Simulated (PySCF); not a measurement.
# Geometry relaxation of C₃H₇AuN₂Si

- system: C₃H₇AuN₂Si (Au(pzH)(SiH3)), SMILES [SiH3][Au]<-[n]1ccc[nH]1
- method: PBE0-D3(BJ)/def2-SVP geometry optimisation, gas phase (PySCF 2.14.0)

It belongs to a series of runs on one base structure; here: anion: SiH3.

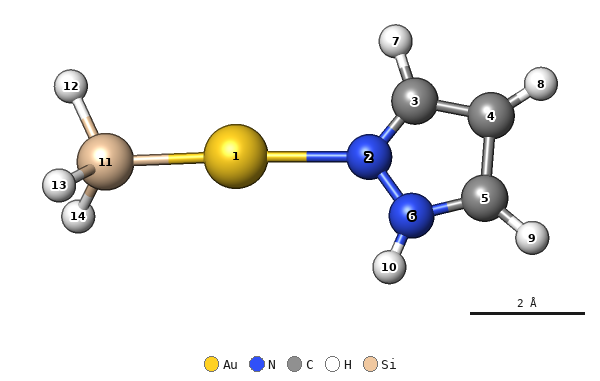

Figure 1. The starting structure (ball-and-stick view, seen at a tilt; atoms are numbered from 1 in the order of the input). Sticks mark near contacts.

**The input**
```
{"job": {"xc": "PBE0", "basis": "def2-SVP", "d3": "d3bj", "grid": 1, "maxiter": 30, "shake": 0.03, "kind": "geom"}, "charge": 0, "multiplicity": 1}
Au     0.120060    -0.045390    -1.620060
N      0.009480     0.005350     0.750660
C      0.949620     0.298360     1.559750
C      0.686930     0.166770     2.901840
C     -0.735960    -0.254050     2.789470
N     -1.031160    -0.291530     1.502880
H      1.998660     0.594210     1.213990
H      1.208080     0.338420     3.784590
H     -1.455310    -0.444710     3.636670
H     -1.901090    -0.570690     1.107930
Si     0.043090     0.023610    -3.918790
H      1.378520     0.387620    -4.538200
H     -0.968210     1.002720    -4.589500
H     -0.322130    -1.254490    -4.538000
```

The first line tells a small driver script what to run in PySCF; the rest is the geometry in Å.

Command:
```bash
OMP_NUM_THREADS=1 python <driver script> task.json out
```

**Output**
```
step   0  E = -652.61847744  max force = 0.121676
step   1  E = -652.63252634  max force = 0.053939
step   2  E = -652.63092109  max force = 0.083485
step   3  E = -652.64541200  max force = 0.017761
step   4  E = -652.64417384  max force = 0.036552
step   5  E = -652.64699715  max force = 0.001869
step   6  E = -652.64703736  max force = 0.001360
step   7  E = -652.64705273  max force = 0.000404
step   8  E = -652.64705819  max force = 0.000379
optimisation converged
```

**Trajectory as extended XYZ (Å, eV, eV/Å), 8 of the 9 frames kept, from step=0 to step=8**
```
14
Properties=species:S:1:pos:R:3:forces:R:3 step=0 energy=-17758.65331
Au    0.1201   -0.0454   -1.6201   -0.3695   0.1902   0.7398
N     0.0095    0.0053    0.7507   -1.6689  -0.2993  -3.0276
C     0.9496    0.2984    1.5597    6.2568   1.4654   0.6852
C     0.6869    0.1668    2.9018   -6.0643  -1.6180  -1.6102
C    -0.7360   -0.2540    2.7895    2.3074   0.8857   3.1693
N    -1.0312   -0.2915    1.5029   -0.0820  -0.3323   0.4955
H     1.9987    0.5942    1.2140   -1.6195  -0.3803  -0.0799
H     1.2081    0.3384    3.7846    1.1916   0.3312   1.4842
H    -1.4553   -0.4447    3.6367    0.5759   0.0866  -1.2139
H    -1.9011   -0.5707    1.1079   -0.6968  -0.2022  -0.5578
Si    0.0431    0.0236   -3.9188   -0.0472   0.9626  -0.6839
H     1.3785    0.3876   -4.5382   -0.1691  -0.0254   0.1475
H    -0.9682    1.0027   -4.5895    0.5138  -0.3881   0.6170
H    -0.3221   -1.2545   -4.5380   -0.1282  -0.6762  -0.1653
14
Properties=species:S:1:pos:R:3:forces:R:3 step=1 energy=-17759.03560
Au    0.1315   -0.0227   -1.5963   -0.2583   0.1542   0.7235
N     0.1066    0.0376    0.7415   -0.9197  -0.1267  -1.8913
C     1.0901    0.3377    1.5591   -0.2288  -0.4379   1.3841
C     0.5811    0.1391    2.8459   -0.4609   0.0211   2.2456
C    -0.7748   -0.2643    2.7933    2.7737   1.0242  -0.2858
N    -0.9626   -0.2736    1.4772   -0.9600  -0.5015  -1.4090
H     2.1176    0.6259    1.2710   -0.7284  -0.1456  -0.1603
H     1.0703    0.2999    3.7904    0.5314   0.0966   0.3446
H    -1.5129   -0.4638    3.5800    0.1632  -0.0098  -0.4735
H    -1.8170   -0.5475    1.0130   -0.0285   0.0186  -0.3698
Si    0.0101    0.0158   -3.8967   -0.0396   0.3529  -0.4853
H     1.3235    0.3789   -4.5444   -0.0684  -0.0173   0.0740
H    -1.0048    0.9860   -4.4983    0.2485  -0.1578   0.3287
H    -0.3781   -1.2926   -4.4925   -0.0242  -0.2711  -0.0256
14
Properties=species:S:1:pos:R:3:forces:R:3 step=2 energy=-17758.99192
Au    0.0779   -0.0034   -1.5504   -0.0010   0.0639   0.4169
N     0.0731    0.0250    0.6897    1.3507   0.2411   0.0748
C     1.0746    0.3112    1.5739   -2.9084  -0.8674  -0.3790
C     0.5920    0.1543    2.9046    3.4431   1.1467  -0.1450
C    -0.6569   -0.2120    2.7062   -4.2930  -1.2485   0.1469
N    -1.0133   -0.3052    1.4016    1.8802   0.5432   0.4180
H     2.0250    0.5823    1.2226    1.4206   0.4498  -0.6453
H     1.1064    0.3280    3.8880   -0.5033  -0.2243  -1.1563
H    -1.3916   -0.4141    3.4353   -1.0115  -0.3295   1.0402
H    -1.8877   -0.5958    0.9446    0.6311   0.2469   0.3782
Si    0.0107    0.0221   -3.8609    0.1342  -0.6573  -0.0067
H     1.3237    0.3929   -4.4754    0.0994  -0.0019  -0.0550
H    -0.9693    0.9937   -4.3786   -0.3533   0.3466  -0.2002
H    -0.3839   -1.3229   -4.4580    0.1113   0.2909   0.1123
14
Properties=species:S:1:pos:R:3:forces:R:3 step=3 energy=-17759.38624
Au    0.0790   -0.0027   -1.5529   -0.0928   0.0386   0.2862
N     0.0613    0.0204    0.6778    0.5146  -0.0038   0.9133
C     1.0403    0.2999    1.5485   -0.2878  -0.0954   0.0005
C     0.6032    0.1590    2.8897    0.4306   0.2321  -0.3288
C    -0.7099   -0.2275    2.7612   -0.3261  -0.0586  -0.3650
N    -0.9848   -0.2977    1.4387   -0.3306  -0.1135  -0.1151
H     2.0110    0.5772    1.1721    0.3934   0.1548  -0.1167
H     1.1522    0.3423    3.8270   -0.1847  -0.1158  -0.5250
H    -1.4618   -0.4358    3.5076   -0.2495  -0.1106   0.1667
H    -1.8468   -0.5845    0.9803    0.1123   0.0903   0.1911
Si    0.0225    0.0232   -3.8667    0.0791  -0.3561  -0.0552
H     1.3416    0.3931   -4.4760    0.0515  -0.0068  -0.0310
H    -0.9623    1.0028   -4.3994   -0.1793   0.1787  -0.0928
H    -0.3649   -1.3134   -4.4645    0.0692   0.1661   0.0718
14
Properties=species:S:1:pos:R:3:forces:R:3 step=5 energy=-17759.42937
Au    0.0777    0.0099   -1.5133   -0.0360   0.0297   0.0217
N     0.0898    0.0270    0.6846    0.0251  -0.0116  -0.0391
C     1.0592    0.3085    1.5476    0.0883   0.0058   0.0289
C     0.5962    0.1582    2.8664    0.0865   0.0591   0.0812
C    -0.7225   -0.2322    2.7372   -0.0612   0.0167  -0.0321
N    -0.9741   -0.2908    1.4157   -0.0961  -0.0850  -0.0322
H     2.0434    0.6018    1.1840   -0.0436  -0.0074   0.0203
H     1.1424    0.3209    3.7906    0.0400  -0.0043   0.0170
H    -1.4869   -0.4605    3.4778    0.0198  -0.0028  -0.0332
H    -1.8312   -0.5605    0.9488   -0.0282   0.0134  -0.0069
Si    0.0112    0.0147   -3.8367   -0.0244   0.0307  -0.0290
H     1.3319    0.3756   -4.4573   -0.0063  -0.0029  -0.0014
H    -0.9868    1.0009   -4.3843    0.0357  -0.0317   0.0132
H    -0.3698   -1.3173   -4.4179    0.0005  -0.0099  -0.0084
14
Properties=species:S:1:pos:R:3:forces:R:3 step=6 energy=-17759.43047
Au    0.0742    0.0142   -1.5128   -0.0151   0.0174   0.0043
N     0.0940    0.0254    0.6853    0.0509  -0.0322  -0.0048
C     1.0629    0.3065    1.5516   -0.0394  -0.0012   0.0259
C     0.5988    0.1615    2.8715   -0.0699  -0.0061  -0.0461
C    -0.7228   -0.2296    2.7351    0.0394   0.0216  -0.0104
N    -0.9727   -0.2948    1.4129    0.0287  -0.0046   0.0430
H     2.0456    0.5990    1.1889    0.0208   0.0102  -0.0051
H     1.1464    0.3229    3.7966   -0.0054  -0.0087  -0.0226
H    -1.4894   -0.4576    3.4717   -0.0091  -0.0103   0.0104
H    -1.8306   -0.5613    0.9444    0.0003   0.0205   0.0081
Si    0.0072    0.0152   -3.8379    0.0017  -0.0184   0.0058
H     1.3270    0.3761   -4.4591    0.0034  -0.0020  -0.0004
H    -0.9882    0.9974   -4.3866   -0.0099   0.0099  -0.0104
H    -0.3719   -1.3188   -4.4184    0.0036   0.0040   0.0023
14
Properties=species:S:1:pos:R:3:forces:R:3 step=7 energy=-17759.43089
Au    0.0721    0.0176   -1.5120   -0.0061   0.0097  -0.0064
N     0.0979    0.0247    0.6855    0.0208  -0.0051  -0.0063
C     1.0649    0.3071    1.5531   -0.0177  -0.0032   0.0056
C     0.5983    0.1613    2.8715   -0.0192   0.0024  -0.0129
C    -0.7221   -0.2297    2.7343    0.0042   0.0130  -0.0028
N    -0.9700   -0.2942    1.4122    0.0153  -0.0175   0.0166
H     2.0482    0.6020    1.1925    0.0088  -0.0006  -0.0019
H     1.1463    0.3206    3.7963   -0.0016  -0.0028  -0.0041
H    -1.4894   -0.4599    3.4698   -0.0016  -0.0033   0.0047
H    -1.8291   -0.5552    0.9430    0.0003   0.0102   0.0020
Si    0.0040    0.0143   -3.8377   -0.0001  -0.0065   0.0088
H     1.3242    0.3739   -4.4594    0.0021  -0.0011   0.0013
H    -0.9915    0.9950   -4.3903   -0.0058   0.0048  -0.0066
H    -0.3733   -1.3212   -4.4154    0.0005   0.0000   0.0022
14
Properties=species:S:1:pos:R:3:forces:R:3 step=8 energy=-17759.43104
Au    0.0700    0.0212   -1.5119    0.0028   0.0008  -0.0067
N     0.1035    0.0223    0.6854    0.0020  -0.0195  -0.0042
C     1.0687    0.3053    1.5547   -0.0007   0.0172  -0.0079
C     0.5982    0.1637    2.8718    0.0185   0.0000   0.0102
C    -0.7214   -0.2273    2.7333   -0.0129  -0.0061   0.0038
N    -0.9653   -0.2968    1.4110   -0.0042   0.0052  -0.0054
H     2.0534    0.5995    1.1963   -0.0041  -0.0048   0.0008
H     1.1455    0.3230    3.7966    0.0007   0.0021   0.0080
H    -1.4902   -0.4570    3.4677    0.0039   0.0012  -0.0006
H    -1.8252   -0.5529    0.9408   -0.0017   0.0036  -0.0027
Si   -0.0014    0.0140   -3.8374   -0.0042   0.0072   0.0016
H     1.3190    0.3725   -4.4596   -0.0004  -0.0002   0.0015
H    -0.9978    0.9923   -4.3944    0.0027  -0.0040   0.0004
H    -0.3764   -1.3236   -4.4110   -0.0023  -0.0025   0.0012
```

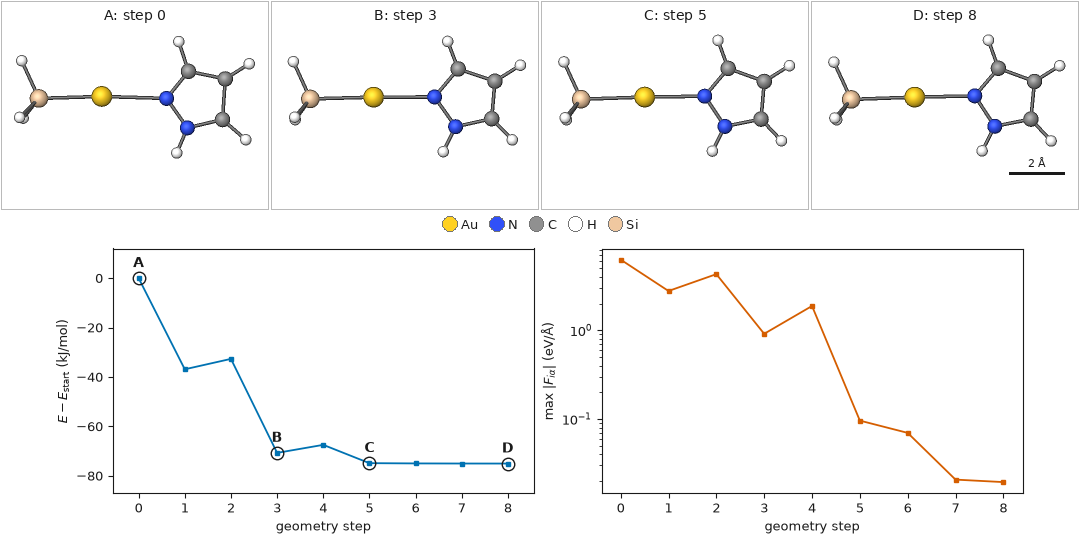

Figure 2. Frames of the relaxation (ball-and-stick view, seen at a tilt) above the curves, on which the letters mark them (steps are counted from 0).

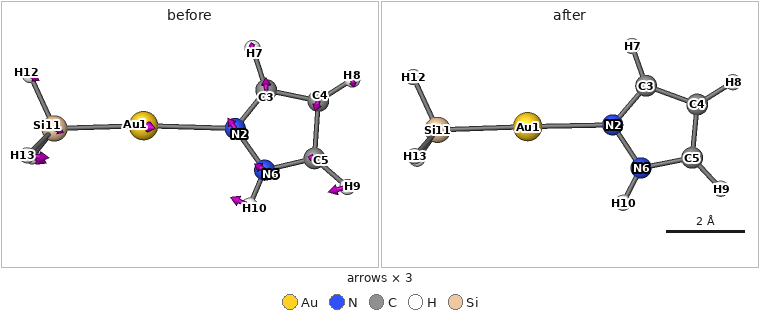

Figure 3. Before (left) and after (right) the relaxation, at one scale (ball-and-stick view, seen at a tilt). The pink arrows give the displacements, magnified 3 times. Over 8 geometry steps the energy falls by 75.0 kJ/mol. The largest force component goes from 6.3 to 0.019 eV/Å. H13 moves most after the best rigid fit: 0.20 Å. Largest moves by element: H 0.20 Å, Au 0.14 Å, C 0.12 Å, N 0.11 Å, Si 0.09 Å. Among the contacts that change: Au1–N2 2.374 → 2.198 Å, C4–C5 1.488 → 1.383 Å, Si11–H13 1.559 → 1.503 Å, C3–H7 1.143 → 1.088 Å. Among the angles that change: C4–C3–H7 119.7° → 129.7°, C3–C4–H8 135.9° → 127.9°, C3–C4–C5 97.8° → 104.7°. (Atoms are counted from 1 in the order of the input.)

**Summary**

```tsv
quantity	value
outcome	converged
total energy	−652.647058 hartree
dipole moment	8.00 D
point group	C1
hardware	1 CPU thread, shared host
wall time	60 s
peak memory	0.64 GiB
```

Hardware: one thread of AMD EPYC 9R45. The machine was shared with other jobs.
